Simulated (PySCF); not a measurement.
## NMR shielding calculation of C5H4FS2 (charge +1)

System: C5H4FS2, charge +1.
Method: GIAO X3LYP/pcseg-1 NMR shielding, non-relativistic, gas phase (PySCF 2.14.0).

The geometry comes from this level: GFN2-xTB. It belongs to a series of runs on one base structure; here: X3LYP/pcseg-1; damp 0.1; aux def2-universal-jkfit. Figures and captions count atoms from 1; the log counts them from 0 in places.

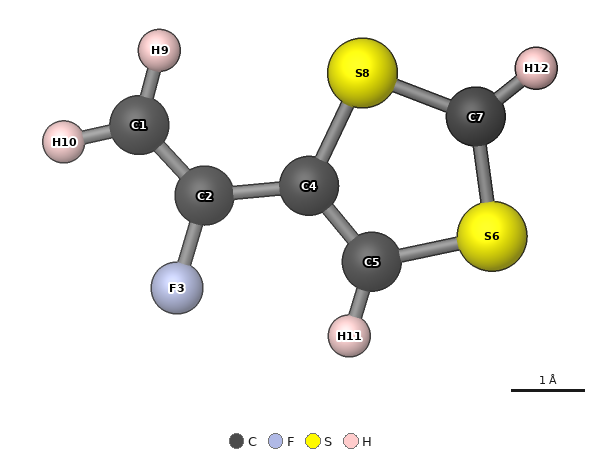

Fig. 1: The structure as given in the input (ball-and-stick view, seen on its broad side; atoms are numbered from 1 in the order of the input). Bond lengths as drawn: C–C 1.33 to 1.46 Å, C–F 1.34 Å, C–H 1.07 to 1.08 Å and C–S 1.68 to 1.74 Å.

**Input**
```
{"job": {"kind": "nmr", "xc": "X3LYP", "basis": "pcseg-1", "pop": false, "scf": {"damp": 0.1, "aux": "def2-universal-jkfit"}}, "charge": 1, "multiplicity": 1}
C     -2.160118     0.953312    -0.198161
C     -1.401742    -0.128214    -0.059961
F     -1.958849    -1.342580     0.054333
C      0.053504    -0.182619    -0.011754
C      0.767379    -1.333311     0.132790
S      2.470330    -1.201882     0.168575
C      2.478718     0.465457    -0.010000
S      1.007251     1.263215    -0.139148
H     -1.741028     1.938326    -0.291880
H     -3.231837     0.858280    -0.220048
H      0.314227    -2.307327     0.224031
H      3.403363     1.016657    -0.042416
```

The first line tells a small driver script what to run in PySCF; the rest is the geometry in Å.

Machine: 1 CPU thread, shared host.

Launched with:
```bash
OMP_NUM_THREADS=1 python <driver script> task.json out
```

**Log**
```
damping 0.10 in the first 6 cycles
final grid: 112624 points
cycle   1  E = -1088.5097123686  dE =  1.828e+00  |g| = 5.203e-01  |ddm| = 4.204e+00
cycle   2  E = -1088.4629077072  dE =  4.680e-02  |g| = 6.895e-01  |ddm| = 1.407e+00
cycle   3  E = -1088.3423306043  dE =  1.206e-01  |g| = 9.792e-01  |ddm| = 1.636e+00
cycle   4  E = -1087.9442664260  dE =  3.981e-01  |g| = 1.515e+00  |ddm| = 2.472e+00
cycle   5  E = -1087.2169175492  dE =  7.273e-01  |g| = 2.167e+00  |ddm| = 3.582e+00
cycle   6  E = -1072.7581755050  dE =  1.446e+01  |g| = 6.041e+00  |ddm| = 9.623e+00
cycle   7  E = -965.4290114015  dE =  1.073e+02  |g| = 1.395e+01  |ddm| = 5.676e+01
cycle   8  E = -1069.7130365090  dE = -1.043e+02  |g| = 5.962e+00  |ddm| = 5.753e+01
cycle   9  E = -1077.6956518196  dE = -7.983e+00  |g| = 4.956e+00  |ddm| = 1.829e+01
cycle  10  E = -1088.1943310515  dE = -1.050e+01  |g| = 1.064e+00  |ddm| = 1.390e+01
cycle  11  E = -1088.1643792990  dE =  2.995e-02  |g| = 1.135e+00  |ddm| = 3.026e+00
cycle  12  E = -1088.5512462792  dE = -3.869e-01  |g| = 3.318e-01  |ddm| = 1.748e+00
cycle  13  E = -1088.5759122504  dE = -2.467e-02  |g| = 1.282e-01  |ddm| = 4.532e-01
cycle  14  E = -1088.5796017122  dE = -3.689e-03  |g| = 4.808e-02  |ddm| = 1.615e-01
cycle  15  E = -1088.5802130146  dE = -6.113e-04  |g| = 1.509e-02  |ddm| = 6.617e-02
cycle  16  E = -1088.5802626464  dE = -4.963e-05  |g| = 5.273e-03  |ddm| = 2.036e-02
cycle  17  E = -1088.5802693466  dE = -6.700e-06  |g| = 1.671e-03  |ddm| = 6.085e-03
cycle  18  E = -1088.5802700505  dE = -7.039e-07  |g| = 3.497e-04  |ddm| = 2.229e-03
cycle  19  E = -1088.5802700846  dE = -3.409e-08  |g| = 7.198e-05  |ddm| = 5.260e-04
cycle  20  E = -1088.5802700860  dE = -1.487e-09  |g| = 3.327e-05  |ddm| = 1.346e-04
cycle  21  E = -1088.5802700863  dE = -2.685e-10  |g| = 1.018e-05  |ddm| = 3.982e-05
converged SCF energy = -1088.5802700863

GIAO shielding tensors (ppm)
atom      isotropic    diamagn.    paramagn.     s11        s22        s33       span
  0 C       77.844     260.342    -182.498    -17.756     85.309    165.980    183.736
  1 C       31.997     244.150    -212.153    -59.278     69.172     86.096    145.373
  2 F      283.990     475.077    -191.087    204.036    304.097    343.836    139.800
  3 C       22.644     266.392    -243.748    -41.274      6.567    102.638    143.912
  4 C       49.351     257.279    -207.928    -26.272     30.728    143.599    169.871
  5 S       72.537    1057.260    -984.723   -168.666     60.504    325.774    494.440
  6 C       -0.970     264.035    -265.005   -130.409    -16.626    144.125    274.534
  7 S       98.441    1059.098    -960.657   -129.165    103.865    320.623    449.788
  8 H       25.526      32.147      -6.622     23.082     23.203     30.292      7.211
  9 H       25.313      26.928      -1.615     23.266     23.319     29.354      6.087
 10 H       23.190      30.411      -7.221     18.804     23.760     27.006      8.202
 11 H       21.695      27.414      -5.719     19.549     21.504     24.031      4.482
```

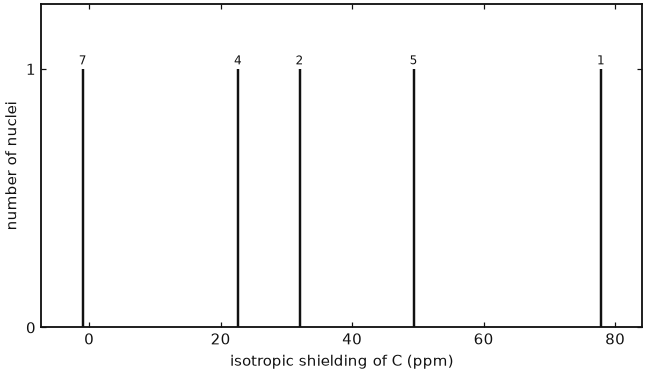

Fig. 2: Isotropic shieldings of the carbon nuclei in this fixed geometry, labelled by atom number; shielding grows to the right, so chemical shift grows to the left. The least shielded is C7 (−1.0 ppm), the most shielded C1 (77.8 ppm).

**Key numbers**

```json
{"quantity": "outcome", "value": "converged"}
{"quantity": "total energy", "value": "−1088.580270 hartree"}
{"quantity": "HOMO", "value": "−11.67 eV"}
{"quantity": "LUMO", "value": "−8.00 eV"}
{"quantity": "isotropic shielding, C", "value": "−1.0 to 77.8 ppm"}
{"quantity": "isotropic shielding, F", "value": "284.0 ppm"}
{"quantity": "isotropic shielding, S", "value": "72.5 to 98.4 ppm"}
{"quantity": "isotropic shielding, H", "value": "21.7 to 25.5 ppm"}
{"quantity": "wall time", "value": "26 s"}
{"quantity": "peak memory", "value": "0.73 GiB"}
```

**Remarks**

Settings chosen away from the usual ones: X3LYP/pcseg-1; damp 0.1; aux def2-universal-jkfit.

Hardware used: one thread of Arm Neoverse V1. The machine was shared with other jobs.
